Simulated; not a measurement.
**CaTaO: what a guessed cell relaxes into**

Where does this trial cell of CaTaO go when cell and atoms are let free?

Program: an electronic-structure code. Level of theory: DFT PBE, scalar-relativistic, plane waves, PAW. These are calculated values, not measurements.

**1. The system as given**

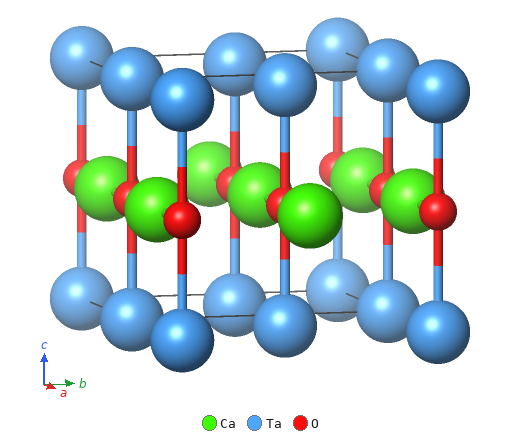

Start, viewed slightly off an axis; calcium green, tantalum blue, oxygen red. 2×1×1 cells are drawn. Atoms on the faces are drawn again on the opposite ones. The cell drawn here is the conventional one.

Coordinates:

```cif
data_structure
_symmetry_space_group_name_H-M 'Cmmm'
_symmetry_Int_Tables_number 65
_cell_length_a 3.8336
_cell_length_b 5.4906
_cell_length_c 5.0027
_cell_angle_alpha 90.000
_cell_angle_beta 90.000
_cell_angle_gamma 90.000
_cell_volume 105.30
loop_
_atom_site_label
_atom_site_type_symbol
_atom_site_symmetry_multiplicity
_atom_site_Wyckoff_symbol
_atom_site_fract_x
_atom_site_fract_y
_atom_site_fract_z
_atom_site_occupancy
Ca1 Ca 2 c 0.50000 0.00000 0.50000 1
Ta1 Ta 2 a 0.00000 0.00000 0.00000 1
O1 O 2 d 0.00000 0.00000 0.50000 1
```

A structure generator made this guess: random cell by space group and Wyckoff sites (Cmmm, No. 65). The dimensions are guesses.

**2. The guess as it stands, on a coarse mesh**

The input, input.yaml:

```yaml
crystal:
  lattice:
    - [1.9168001, -2.74529307, 0.0]
    - [1.9168001, 2.74529307, 0.0]
    - [0.0, 0.0, 5.00269299]
  atoms:
    - { symbol: Ca, position: [0.5, 0.5, 0.5] }
    - { symbol: Ta, position: [0.0, 0.0, 0.0] }
    - { symbol: O, position: [0.0, 0.0, 0.5] }
basis:
  ecutwfc: 420
kpoints:
  mp_grid: { grid: [6, 6, 4] }
hamiltonian:
  xc: pbe
scf:
  occupations: { method: gaussian, width: 0.1 }
  lower_state_search: "off"
output:
  forces: true
  stress: true
  eigenvalues: true
```

Command:

```
> dft run input.yaml --threads 1 --pin off --max-ram 2560MiB --backend cpu --events-out ev --progress --plain --runs-dir out
```

What it wrote, shortened:

```text
[...]
SCF converged after 6 iterations
Free energy (F): -12315.097683 eV
[...]
E sigma→0 (E₀):  -12315.095107 eV
Entropy (-TS):   -0.005152 eV (-1.717 meV/atom)
Fermi energy:    11.411674 eV
[...]
--- Forces (eV/Å), atoms counted from 1 ---
  atom   1  Ca    -0.00000000     0.00000000     0.00000000
  atom   2  Ta     0.00000000     0.00000000     0.00000000
  atom   3  O      0.00000000     0.00000000     0.00000000
[...]
--- Stress (GPa, compression-positive) ---
       56.635342       0.000000       0.000000
        0.000000     -19.829411       0.000000
        0.000000       0.000000     -13.430406
  P = ⅓ Tr σ = 7.7918 GPa (77.918 kbar)
--- Band table (eV; the first three rows and the last of 39) ---
  k-point 0: bands = ["-57.1697", "-27.3285", "-23.8992", "-23.3197", "-23.3121", "-8.9133", "-8.4995", "-8.2092", "-7.3771", "6.5826", "6.8322", "8.0218", "10.0319", "10.9583", "12.1492", "12.1681", "12.9721", "13.3130", "15.3646"]
[...]
```

It took 2.2 s on 1 thread of Intel Xeon Platinum 8259CL at 2.50GHz (Skylake/Cascade Lake), shared host; peak memory 0.4 GiB.

From the probe: pressure 7.8 GPa, largest force 0.00 eV/Å, gap on this mesh none (metal). A cheap, loose relaxation comes first.

**3. Spin check on a coarse mesh**

input.yaml: that of step 2 with these lines changed.

```diff
@@ -7,3 +7,3 @@
     - { symbol: Ca, position: [0.5, 0.5, 0.5] }
-    - { symbol: Ta, position: [0.0, 0.0, 0.0] }
+    - { symbol: Ta, position: [0.0, 0.0, 0.0], spin: 1.0 }
     - { symbol: O, position: [0.0, 0.0, 0.5] }
@@ -22 +22,4 @@
   eigenvalues: true
+  populations: true
+magnetization:
+  spin_polarized: true
```

Command:

```
> dft run input.yaml --threads 1 --pin off --max-ram 2560MiB --backend cpu --events-out ev --progress --plain --runs-dir out
```

What it wrote, shortened:

```text
[...]
SCF converged after 15 iterations
Magnetization: -0.0000 μB (14.5000 up, 14.5000 down)
Absolute magnetization: 0.0000 μB (∫|ρ↑−ρ↓|, with the PAW one-centre terms)
Spin contamination: 0.0000 ħ² per cell (⟨S²⟩ above its minimum at these occupations)
Per-site moments (μB) at R_I (Å): [(-3.3804615516479885e-7, 0.79068004125), (-3.071605899498868e-6, 1.0318054291874998), (6.729004665197816e-7, 0.79068004125)]
[...]
--- Band table (eV; the first three rows and the last of 78) ---
  k-point 0 ↑: bands = ["-57.1699", "-27.3283", "-23.8994", "-23.3198", "-23.3123", "-8.9131", "-8.4993", "-8.2090", "-7.3771", "6.5825", "6.8322", "8.0218", "10.0319", "10.9582", "12.1491", "12.1680", "12.9720", "13.3128", "15.3648"]
[...]
--- Löwdin populations: 3 sites ---
  site symbol       q [e]    m [muB]
     0     Ca      8.4465    -0.0000
     1     Ta     12.9129    -0.0000
     2      O      7.0955     0.0000
  spilling = 0.018798 (of n_electrons = 29.000000)
```

It took 7.2 s on 1 thread of Intel Xeon Platinum 8259CL at 2.50GHz (Skylake/Cascade Lake), shared host; peak memory 0.42 GiB.

Per atom:

| atom | Löwdin electrons |
| --- | --- |
| Ca1 | 8.45 |
| Ta2 | 12.91 |
| O3 | 7.10 |

The Löwdin counts miss 0.55 of the 29 electrons, which the atomic orbitals do not span, so they are no charges.

The same cell is solved with trial moments on Ta. The largest site moment that stays is 0.00 μB and the cell's total 0.00 μB. The workflow keeps spin only above 0.25 μB on a site, so the next run goes without spin.

[end of part 1 of 3]
